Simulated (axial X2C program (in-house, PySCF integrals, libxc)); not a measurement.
# YBr⁻: relativistic diatomic calculation

System: YBr⁻, single determinant with Ω = 3/2.
Method: PBE0, two-component X2C with atomic mean-field Coulomb and Gaunt terms, Y dyall-acv3z, Br dyall-acv3z (cores contracted) (axial X2C program (in-house, PySCF integrals, libxc)).

Input:
```
{"zs": [39, 35], "q": -1, "bas": ["dyall-acv3z", "dyall-acv3z"], "levels": ["PBE0", "HF", "PBEsol"], "cc": true, "r0": 2.77, "thr": -1.0, "nmax": 90, "npts": 10, "nst": 2, "ntry": 6}
```

The line is the task of a batch: nuclear charges, charge, bases, the levels to run, a first guess of the distance and further settings. This report covers PBE0 with spin-orbit coupling. The log is that of the reference distance 2.701 Å.

Hardware: 1 thread of Intel Xeon (Sapphire Rapids), 16 GiB of memory available, shared host.

Launched within a batch (the task file carries these settings):
```bash
python <driver script> task.json out
```

Log:
```
two-component X2C + atomic mean field  PBE0
basis functions 288  fitting functions 1413  grid points 5807
iter        total energy     max residual
   1      -5981.058252164     2.02e+01
   2      -5983.374304489     1.85e+01
   3      -5985.068395954     1.56e+01
   4      -5986.239761033     1.25e+01
   5      -5987.915061749     6.57e+00
   6      -5988.451864116     1.76e+00
   7      -5988.548180284     6.61e-01
   8      -5988.616269085     4.32e-01
   9      -5988.634912035     3.06e-01
  10      -5988.646538629     3.15e-01
  11      -5988.653127224     3.86e-01
  12      -5988.658918949     1.91e-01
  13      -5988.662980593     1.50e-01
  14      -5988.665449487     1.11e-01
  15      -5988.666490836     9.21e-02
  16      -5988.666895811     2.54e-02
  17      -5988.667115299     2.13e-02
  18      -5988.667281151     2.27e-02
  19      -5988.667365524     1.11e-02
  20      -5988.667420959     1.06e-02
  21      -5988.667468292     1.21e-02
  22      -5988.667509449     1.19e-02
  23      -5988.667539545     9.93e-03
  24      -5988.667560737     6.97e-03
  25      -5988.667575524     5.25e-03
  26      -5988.667586707     4.46e-03
  27      -5988.667595599     5.60e-03
  28      -5988.667601139     3.82e-03
  29      -5988.667604147     1.92e-03
  30      -5988.667605295     1.30e-03
  31      -5988.667605708     1.34e-03
  32      -5988.667605925     8.28e-04
  33      -5988.667606062     5.30e-04
  34      -5988.667606125     2.21e-04
  35      -5988.667606149     1.69e-04
  36      -5988.667606160     1.03e-04
  37      -5988.667606167     9.93e-05
  38      -5988.667606170     1.08e-04
  39      -5988.667606172     8.49e-05
  40      -5988.667606172     2.02e-05
  41      -5988.667606173     2.04e-05
  42      -5988.667606173     1.48e-05
converged
one-electron -8842.28732480  Coulomb 2791.56236538  exact exchange -49.91307378  xc functional -153.00564922  nuclear repulsion 267.42943092  atomic mean-field constant -2.45335468
```

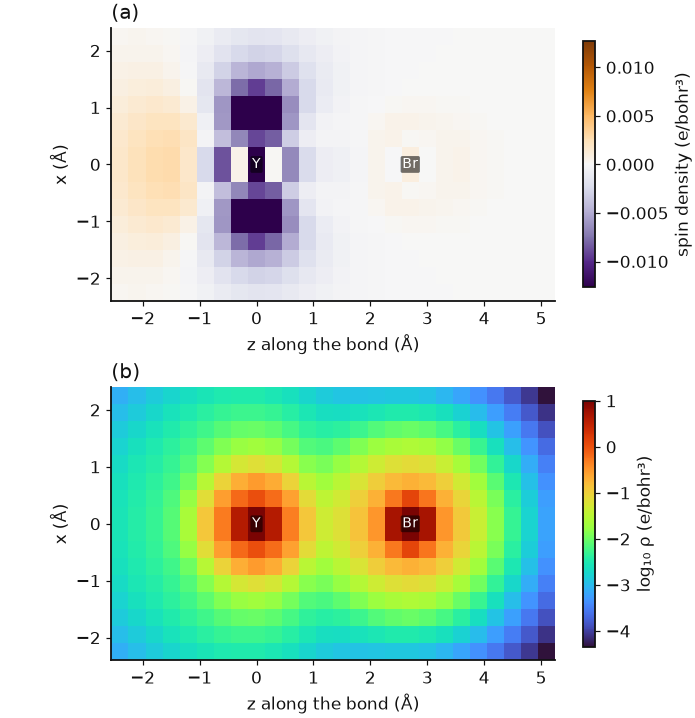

Fig. 1: (a) spin density; (b) electron density on a logarithmic scale, in a plane that holds the axis, at 2.70 Å, on points 0.3 Å apart (one half computed, the other mirrored); the structure near the nuclei is finer than these points.

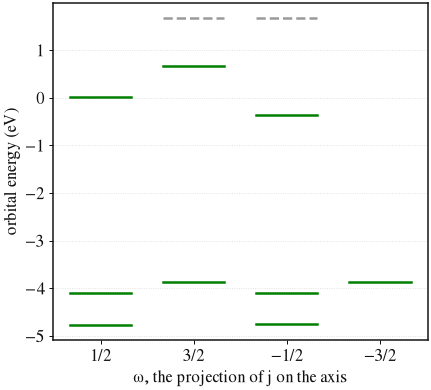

Fig. 2: Orbital energies near the frontier at 2.70 Å, filled (solid) and empty (dashed). The highest filled spinor (3/2; 98 % Y d) lies at 0.67 eV, the lowest empty one (−1/2; 99 % Y p) at 1.67 eV. A filled level above zero is held only by the finite basis .

What the run reported:

```
   quantity                                        value
    outcome  not converged in a step after the SCF shown
  wall time                                         21 s
peak memory                                     0.85 GiB
```

Diagnosis:

The SCF whose log is shown converged, but a later step did not. The run therefore gave no full result.
